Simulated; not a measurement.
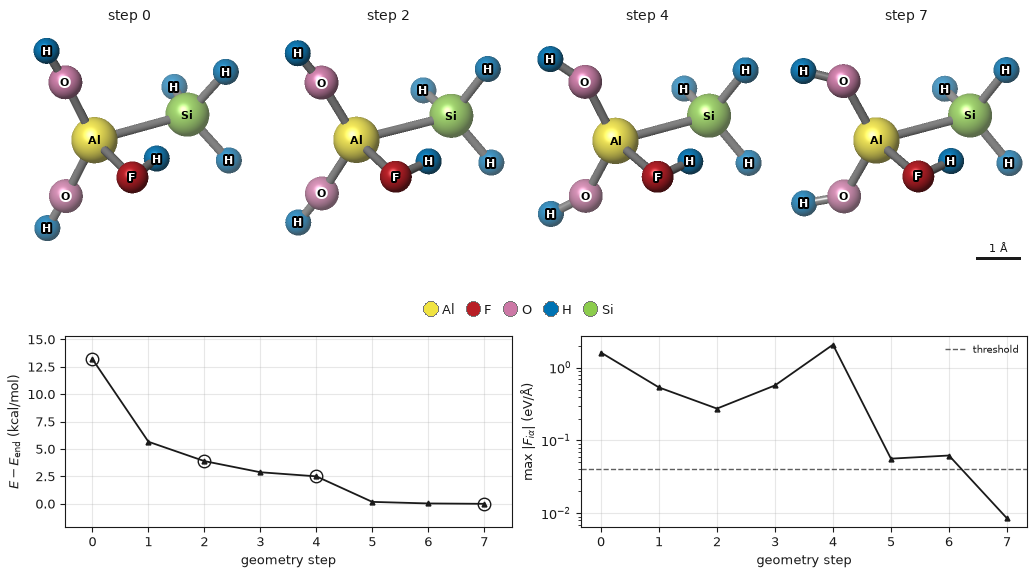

Frames of a constrained relaxation of AlSiH₆O₂F, marked on the history of the run. A ball-and-stick model, seen at a tilt.

The reaction that was planned forms Al1–Si6, F2–H5 and breaks Al1–F2, H5–Si6 (atoms numbered from 1 in input order).

Method: RKS PBE0-D4/def2-SVP. (held fixed: the distance between atoms 1 (Al) and 6 (Si), the distance between atoms 2 (F) and 5 (H), the distance between atoms 1 (Al) and 2 (F), the distance between atoms 5 (H) and 6 (Si), counting from 1; force threshold 0.04 eV/Å; at most 150 steps)

Q: Describe the path.

A: The energy falls by 13.2 kcal/mol in 7 geometry steps. Largest force component left free by the constraints: 1.6 eV/Å at the start, 0.0086 eV/Å at the end. The largest moves after the best rigid fit, 0.77 Å, are those of H atoms. By element the largest moves are H 0.77 Å, F 0.21 Å, Si 0.14 Å, Al 0.11 Å, O 0.04 Å. Near-neighbour distances that change, for instance: Al–O 1.647 → 1.699 Å, H–Si 1.473 → 1.502 Å, H–O 0.945 → 0.956 Å. Among the angles between lasting bonds that change: Al–O–H 175.9° → 130.1°, Al–F–H 58.6° → 75.2°, Al–Si–H 107.6° → 95.4°. Cost: 4.9 s on 8 threads of Intel Xeon 6975P-C, on a shared host. From step 0 to 2: an H atom moves most (0.32 Å), energy −9.30 kcal/mol. From step 2 to 4: H atoms move most (0.26 Å), energy −1.39 kcal/mol. From step 4 to 7: H atoms move most (0.33 Å), energy −2.51 kcal/mol.

```json
{"step": "0", "E − E(0), kcal/mol": "0.00", "largest force component, eV/Å": "1.6100"}
{"step": "1", "E − E(0), kcal/mol": "-7.54", "largest force component, eV/Å": "0.5344"}
{"step": "2", "E − E(0), kcal/mol": "-9.30", "largest force component, eV/Å": "0.2739"}
{"step": "3", "E − E(0), kcal/mol": "-10.32", "largest force component, eV/Å": "0.5696"}
{"step": "4", "E − E(0), kcal/mol": "-10.69", "largest force component, eV/Å": "2.0630"}
{"step": "5", "E − E(0), kcal/mol": "-13.02", "largest force component, eV/Å": "0.0563"}
{"step": "6", "E − E(0), kcal/mol": "-13.17", "largest force component, eV/Å": "0.0622"}
{"step": "7", "E − E(0), kcal/mol": "-13.20", "largest force component, eV/Å": "0.0086"}
```
